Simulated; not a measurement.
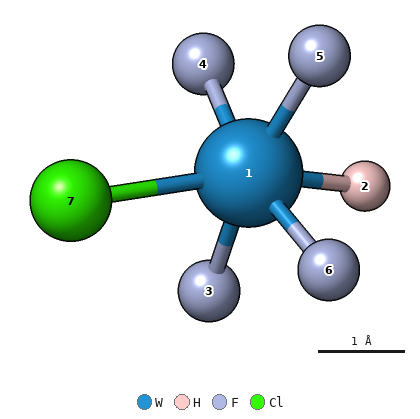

Fig. 1: The input geometry (ball-and-stick view, seen at a tilt; atoms are numbered from 1 in the order of the input). Sticks mark near contacts.

# Run report: WHClF4, nudged elastic band

System: WHClF4.
Method: RKS PBE0/def2-SVP.

It belongs to a series of runs on one base structure; here: band between the two ends. Figures and captions count atoms from 1; the log counts them from 0 in places.

The input
```yaml
crystal:
  periodic: [false, false, false]
  atoms:
    - { symbol: W, position_ang: [0.048942, 0.0, 0.003518] }
    - { symbol: H, position_ang: [0.299364, 0.0, 1.695261] }
    - { symbol: F, position_ang: [1.894721, 0.0, 0.17891] }
    - { symbol: F, position_ang: [-0.039733, 1.822171, 0.207399] }
    - { symbol: F, position_ang: [-1.770599, 0.0, 0.267788] }
    - { symbol: F, position_ang: [-0.039733, -1.822171, 0.207399] }
    - { symbol: Cl, position_ang: [0.416539, 0.0, -2.290675] }
basis:
  gaussian: { orbitals: def2-SVP }
hamiltonian:
  xc: pbe0
neb:
  order_check: false
  images: 5
  f_tol: 0.05
  max_iterations: 60
  final_atoms:
    - { symbol: W, position_ang: [-0.49498344, 5.952e-05, -0.17350197] }
    - { symbol: H, position_ang: [1.77222978, -0.00050451, 1.49539867] }
    - { symbol: F, position_ang: [1.82592849, 0.00018846, 0.56590093] }
    - { symbol: F, position_ang: [-0.39201134, 1.79778251, 0.20644232] }
    - { symbol: F, position_ang: [-2.33739706, 1.281e-05, 0.00197652] }
    - { symbol: F, position_ang: [-0.3921192, -1.79758249, 0.20692335] }
    - { symbol: Cl, position_ang: [0.82785377, 4.37e-05, -2.03353983] }
  initial_path:
    images:
      - { positions_ang: [[0.048942, 0.0, 0.003518], [0.299364, 0.0, 1.695261], [1.894721, 0.0, 0.17891], [-0.039733, 1.822171, 0.207399], [-1.770599, 0.0, 0.267788], [-0.039733, -1.822171, 0.207399], [0.416539, 0.0, -2.290675]] }
      - { positions_ang: [[0.0325942, 0.0, 0.00244741], [0.47846791, 0.0, 1.70630646], [1.87303134, 0.0, 0.42752873], [-0.02652247, 1.83144733, 0.13836808], [-1.79709764, 0.0, 0.1802597], [-0.02652247, -1.83144733, 0.13836808], [0.27555012, 0.0, -2.32367846]] }
      - { positions_ang: [[0.0162464, 0.0, 0.00137682], [0.65757181, 0.0, 1.71735192], [1.85134168, 0.0, 0.67614746], [-0.01331193, 1.84072367, 0.06933716], [-1.82359628, 0.0, 0.09273141], [-0.01331193, -1.84072367, 0.06933716], [0.13456125, 0.0, -2.35668193]] }
      - { positions_ang: [[-0.0001014, 0.0, 0.00030624], [0.83667572, 0.0, 1.72839738], [1.82965202, 0.0, 0.92476619], [-0.0001014, 1.85, 0.00030624], [-1.85009492, 0.0, 0.00520311], [-0.0001014, -1.85, 0.00030624], [-0.00642763, 0.0, -2.38968539]] }
      - { positions_ang: [[-0.16506208, 1.984e-05, -0.05762983], [1.14852707, -0.00016817, 1.65073114], [1.82841084, 6.282e-05, 0.80514444], [-0.13073805, 1.83259417, 0.06901827], [-2.01252896, 4.27e-06, 0.00412758], [-0.130774, -1.8325275, 0.06917861], [0.27166617, 1.457e-05, -2.2709702]] }
      - { positions_ang: [[-0.33002276, 3.968e-05, -0.1155659], [1.46037843, -0.00033634, 1.57306491], [1.82716966, 0.00012564, 0.68552268], [-0.26137469, 1.81518834, 0.13773029], [-2.17496301, 8.54e-06, 0.00305205], [-0.2614466, -1.81505499, 0.13805098], [0.54975997, 2.913e-05, -2.15225502]] }
      - { positions_ang: [[-0.49498344, 5.952e-05, -0.17350197], [1.77222978, -0.00050451, 1.49539867], [1.82592849, 0.00018846, 0.56590093], [-0.39201134, 1.79778251, 0.20644232], [-2.33739706, 1.281e-05, 0.00197652], [-0.3921192, -1.79758249, 0.20692335], [0.82785377, 4.37e-05, -2.03353983]] }
```

Run as:
```bash
dft run input.yaml --threads 2 --pin off --max-ram 3072MiB --backend cpu --events-out ev --progress --plain --runs-dir out
```

The program's output
```
Engine: dft, aarch64-unknown-linux-gnu
Functional definition: PBE0
  parameter a = 0.25
  parameter kappa = 0.804
  parameter beta = 0.06672455060314922
  exchange = (1 - a)*pbe_x(kappa = kappa, mu = beta*pi^2/3) + a*exact_x
  correlation = pbe_c(beta = beta)
1133 factors; integrals over basis functions are off by at most 1.9e-4 eV
mean field evaluation 1: about -25200.2975 eV, gradient 7.1e1 eV
mean field evaluation 2: about -25119.5809 eV, gradient 2.3e2 eV
mean field evaluation 4: about -25209.4454 eV, gradient 1.4e1 eV
mean field evaluation 8: about -25209.8496 eV, gradient 3.8e-1 eV
mean field evaluation 16: about -25209.8500 eV, gradient 1.8e-4 eV
mean field -25209.85002391 eV, -926.4449005288 hartree, gradient 5.7e-5 eV, S^2 0.000000; 0 other end points of the search recorded, 0 dependent functions left out
the calculation of the forces begins
reference -25209.85007766 eV, -926.4449025040 hartree; 34, 34 occupied and 77, 77 virtual orbitals, 1133 factors
1135 factors; integrals over basis functions are off by at most 1.4e-3 eV
mean field evaluation 32: about -25208.9067 eV, gradient 9.3e-3 eV
mean field -25208.90669357 eV, -926.4102337779 hartree, gradient 3.5e-5 eV, S^2 0.000000; 0 other end points of the search recorded, 0 dependent functions left out
[... from here on the field's lines of each further geometry are left out, up to the last ...]
NEB iter   1: max|band force component| = 2.409e0 eV/Å  barrier→ = 3.2747 eV  barrier← = 2.3314 eV  Δτ_max = 0.2000 Å  (357 SCF iters)
NEB iter   2: max|band force component| = 2.150e0 eV/Å  barrier→ = 2.6307 eV  barrier← = 1.6874 eV  Δτ_max = 0.2000 Å  (232 SCF iters)
NEB iter   3: max|band force component| = 1.786e0 eV/Å  barrier→ = 2.0534 eV  barrier← = 1.1101 eV  Δτ_max = 0.1010 Å  (207 SCF iters)
NEB iter   4: max|band force component| = 1.756e0 eV/Å  barrier→ = 1.7279 eV  barrier← = 0.7845 eV  Δτ_max = 0.1014 Å  (193 SCF iters)
NEB iter   5: max|band force component| = 1.099e0 eV/Å  barrier→ = 1.4560 eV  barrier← = 0.5127 eV  Δτ_max = 0.1443 Å  (200 SCF iters)
NEB iter   6: max|band force component| = 1.658e0 eV/Å  barrier→ = 1.2571 eV  barrier← = 0.3138 eV  Δτ_max = 0.0732 Å  (188 SCF iters)
NEB iter   7: max|band force component| = 7.768e-1 eV/Å  barrier→ = 1.1394 eV  barrier← = 0.1960 eV  Δτ_max = 0.0676 Å  (193 SCF iters)
NEB iter   8: max|band force component| = 4.800e-1 eV/Å  barrier→ = 1.1289 eV  barrier← = 0.1855 eV  CI = image 4  Δτ_max = 0.0728 Å  (191 SCF iters)
NEB iter   9: max|band force component| = 4.919e-1 eV/Å  barrier→ = 1.1884 eV  barrier← = 0.2451 eV  CI = image 4  Δτ_max = 0.0731 Å  (189 SCF iters)
NEB iter  10: max|band force component| = 3.809e-1 eV/Å  barrier→ = 1.2419 eV  barrier← = 0.2986 eV  CI = image 4  Δτ_max = 0.0359 Å  (187 SCF iters)
NEB iter  11: max|band force component| = 3.081e-1 eV/Å  barrier→ = 1.2443 eV  barrier← = 0.3010 eV  CI = image 4  Δτ_max = 0.0288 Å  (191 SCF iters)
NEB iter  12: max|band force component| = 6.906e-2 eV/Å  barrier→ = 1.2418 eV  barrier← = 0.2985 eV  CI = image 4  Δτ_max = 0.0105 Å  (194 SCF iters)
the calculation of the forces begins
reference -25208.83226853 eV, -926.4074987083 hartree; 34, 34 occupied and 77, 77 virtual orbitals, 1135 factors
1133 factors; integrals over basis functions are off by at most 1.3e-3 eV
mean field evaluation 704: about -25133.7781 eV, gradient 2.1e2 eV
mean field -25208.60843294 eV, -926.3992729022 hartree, gradient 2.3e-5 eV, S^2 0.000000; 1 other end points of the search recorded, 0 dependent functions left out
the calculation of the forces begins
reference -25208.60848475 eV, -926.3992748060 hartree; 34, 34 occupied and 77, 77 virtual orbitals, 1133 factors
NEB iter  13: max|band force component| = 3.307e-2 eV/Å  barrier→ = 1.2416 eV  barrier← = 0.2983 eV  CI = image 4  Δτ_max = 0.0000 Å  (357 SCF iters)
```

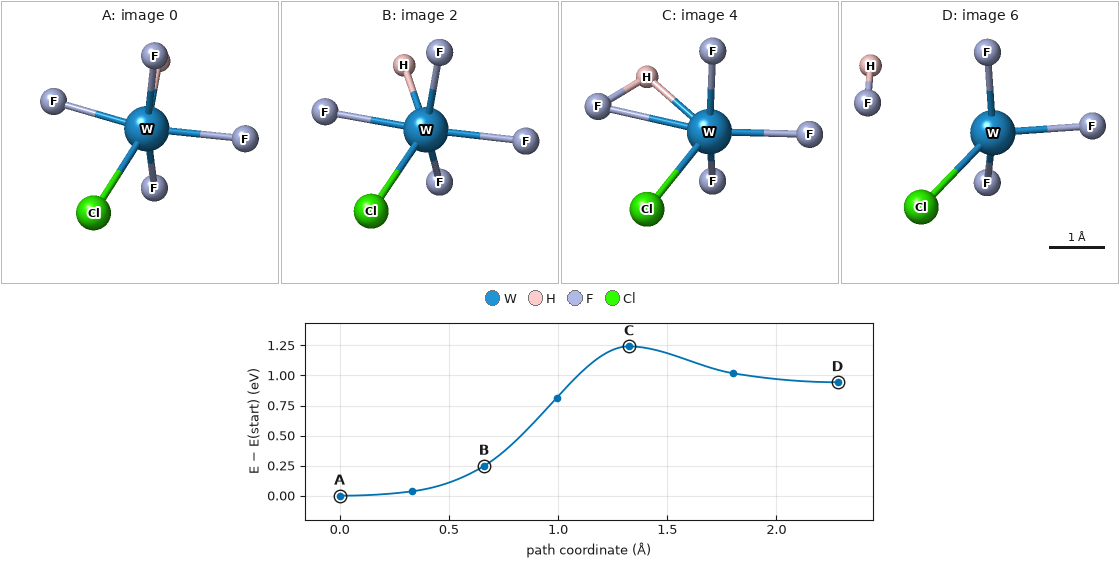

Fig. 2: Images of the last band (counted from 0; ball-and-stick, seen at a tilt) above the energy along the path; the line is a cubic interpolation that uses the forces. The highest image is number 4, 1.242 eV above the start and 0.298 eV above the end (the climbing image); the end lies 0.943 eV above the start. The path is 2.28 Å long. The band converged in 13 iterations.

```
Total energy: -25208.60848475 eV, -926.3992748060 hartree
Atom 0 at    -0.233670     0.000005    -0.041638 Å, force    -0.005120     0.000115     0.031338 eV/Å
Atom 1 at     1.029963    -0.000031     1.223658 Å, force     0.005306     0.000105    -0.012884 eV/Å
Atom 2 at     1.870809     0.000002     0.410939 Å, force    -0.016212    -0.000055     0.002123 eV/Å
Atom 3 at    -0.261454     1.792831     0.350338 Å, force     0.001705     0.006804    -0.015516 eV/Å
Atom 4 at    -2.088653     0.000028     0.047595 Å, force     0.003210     0.000010     0.006158 eV/Å
Atom 5 at    -0.261502    -1.792812     0.350364 Å, force     0.001712    -0.006963    -0.015559 eV/Å
Atom 6 at     0.754008    -0.000022    -2.071656 Å, force     0.009400    -0.000015     0.004340 eV/Å
Dipole moment:    -0.034144    -0.000011     0.119570 e Å
this run last wrote the band of iteration 13 to [file]
```

The last band as extended XYZ (Å, eV, eV/Å)
```
7
Properties=species:S:1:pos:R:3:forces:R:3 image=0 energy=-25209.85002
W     0.0489    0.0000    0.0035    0.0287   0.0000  -0.0208
H     0.2994    0.0000    1.6953    0.0002   0.0000   0.0209
F     1.8947    0.0000    0.1789   -0.0217   0.0000  -0.0059
F    -0.0397    1.8222    0.2074   -0.0044  -0.0001   0.0046
F    -1.7706    0.0000    0.2678    0.0040   0.0000  -0.0040
F    -0.0397   -1.8222    0.2074   -0.0044   0.0001   0.0046
Cl    0.4165    0.0000   -2.2907   -0.0023   0.0000   0.0005
7
Properties=species:S:1:pos:R:3:forces:R:3 image=1 energy=-25209.81395
W     0.0285    0.0000    0.0137    0.0434   0.0000   0.0014
H     0.4639    0.0000    1.6530   -0.1659   0.0000   0.1100
F     1.8985    0.0000    0.1024    0.0044   0.0000  -0.0032
F    -0.1226    1.8018    0.3214    0.0734   0.0102  -0.0357
F    -1.8182    0.0000    0.1073    0.0606   0.0000   0.0239
F    -0.1226   -1.8018    0.3214    0.0734  -0.0101  -0.0357
Cl    0.4821    0.0000   -2.2495   -0.0892   0.0000  -0.0607
7
Properties=species:S:1:pos:R:3:forces:R:3 image=2 energy=-25209.60173
W    -0.0251    0.0000    0.0116    0.3167   0.0000   0.0528
H     0.6607    0.0000    1.5198   -0.6799   0.0000   0.6305
F     1.8931    0.0000    0.1171    0.0086   0.0000  -0.3759
F    -0.2162    1.7892    0.3634    0.1266  -0.0024  -0.0091
F    -1.8942    0.0000    0.0664    0.3525   0.0000  -0.0400
F    -0.2162   -1.7892    0.3634    0.1266   0.0024  -0.0092
Cl    0.6076    0.0000   -2.1721   -0.2511   0.0000  -0.2491
7
Properties=species:S:1:pos:R:3:forces:R:3 image=3 energy=-25209.03689
W    -0.1167    0.0000   -0.0010    0.7157   0.0000   0.2208
H     0.8415    0.0000    1.3486   -1.2404   0.0000   0.8600
F     1.8913    0.0000    0.2334    0.0985   0.0000  -0.9849
F    -0.2540    1.7914    0.3614    0.0255  -0.0021   0.0287
F    -1.9954    0.0000    0.0648    0.5665   0.0000  -0.0344
F    -0.2540   -1.7914    0.3614    0.0255   0.0020   0.0286
Cl    0.6968    0.0000   -2.0990   -0.1914   0.0000  -0.1188
7
Properties=species:S:1:pos:R:3:forces:R:3 image=4 energy=-25208.60843
W    -0.2337    0.0000   -0.0416   -0.0051   0.0001   0.0313
H     1.0300    0.0000    1.2237    0.0053   0.0001  -0.0129
F     1.8708    0.0000    0.4109   -0.0162  -0.0001   0.0021
F    -0.2615    1.7928    0.3503    0.0017   0.0068  -0.0155
F    -2.0887    0.0000    0.0476    0.0032   0.0000   0.0062
F    -0.2615   -1.7928    0.3504    0.0017  -0.0070  -0.0156
Cl    0.7540    0.0000   -2.0717    0.0094   0.0000   0.0043
7
Properties=species:S:1:pos:R:3:forces:R:3 image=5 energy=-25208.83222
W    -0.3995    0.0000   -0.1364   -0.1033  -0.0001  -0.0524
H     1.3752    0.0000    1.3528    0.2397   0.0000   0.0578
F     1.8504    0.0000    0.5315   -0.0248   0.0000   0.0836
F    -0.2971    1.7925    0.2675   -0.0215   0.0005  -0.0529
F    -2.2388    0.0001    0.0474   -0.0949   0.0000   0.0148
F    -0.2971   -1.7925    0.2675   -0.0215  -0.0004  -0.0529
Cl    0.8165   -0.0001   -2.0607    0.0263   0.0000   0.0020
7
Properties=species:S:1:pos:R:3:forces:R:3 image=6 energy=-25208.90669
W    -0.4950    0.0001   -0.1735    0.0034   0.0002   0.0057
H     1.7722   -0.0005    1.4954   -0.0021   0.0002   0.0009
F     1.8259    0.0002    0.5659    0.0084  -0.0004  -0.0036
F    -0.3920    1.7978    0.2064    0.0004   0.0151   0.0027
F    -2.3374    0.0000    0.0020   -0.0180   0.0003  -0.0013
F    -0.3921   -1.7976    0.2069    0.0012  -0.0152   0.0023
Cl    0.8279    0.0000   -2.0335    0.0066  -0.0003  -0.0068
```

Summary

| quantity | value |
| --- | --- |
| outcome | converged |
| highest image above the start | 1.242 eV |
| highest image above the end | 0.298 eV |
| hardware | 2 threads of Arm Neoverse V1, 24 GiB of memory available, shared host |
| wall time | 4.8 min (CPU time 9.4 min) |
| peak memory | 0.3 GiB |

Whether the highest image is a saddle point, and of what order, was not checked.
